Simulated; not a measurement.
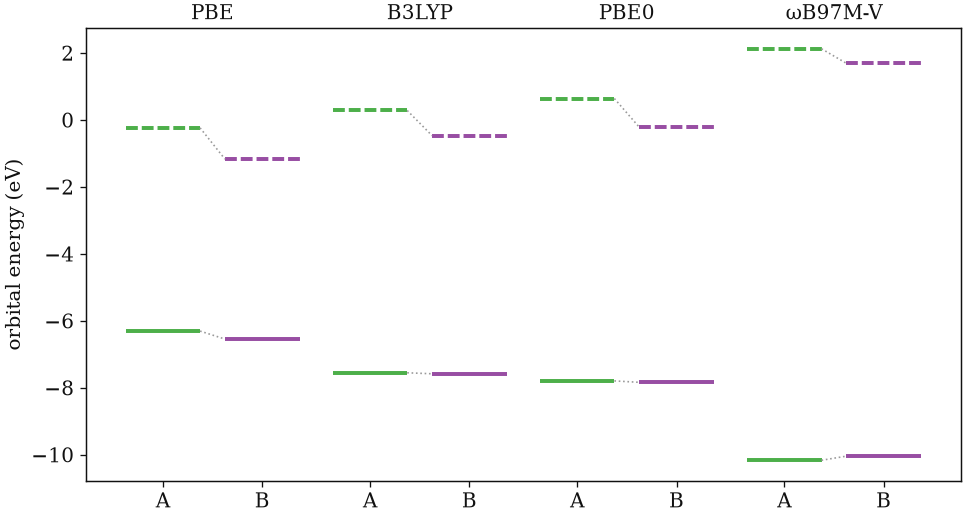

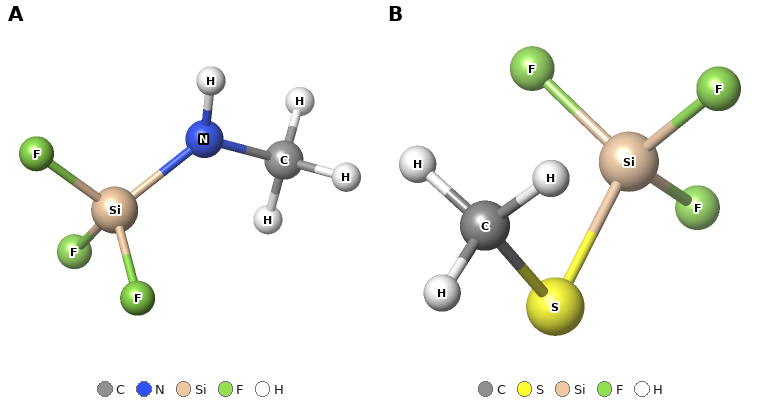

One change: A, CH₄F₃NSi (SMILES CN[Si](F)(F)F), becomes B, CH₃F₃SSi (SMILES CS[Si](F)(F)F). CH₄N (bound through N) on Si is replaced by CH₃S (bound through S). HOMO (solid) and LUMO (dashed) computed in def2-TZVPP at PBE0-D4/def2-TZVP geometries, both minima by their frequencies, gas phase. Empty levels above zero depend strongly on the basis.

Q: What does the change do to HOMO and LUMO?

A: PBE: the HOMO falls by 0.24 eV, the LUMO falls by 0.93 eV, and the separation goes from 6.07 to 5.38 eV. B3LYP: the HOMO falls by 0.03 eV, the LUMO falls by 0.75 eV, and the separation goes from 7.84 to 7.11 eV. PBE0: the HOMO falls by 0.04 eV, the LUMO falls by 0.86 eV, and the separation goes from 8.44 to 7.62 eV. ωB97M-V: the HOMO rises by 0.12 eV, the LUMO falls by 0.43 eV, and the separation goes from 12.29 to 11.74 eV.

Q: Do the functionals agree on the effect?

A: Not on every direction; the HOMO shift lies between −0.24 and 0.12 eV and the LUMO shift between −0.93 and −0.43 eV, while the separations themselves differ by up to 6.4 eV between functionals.
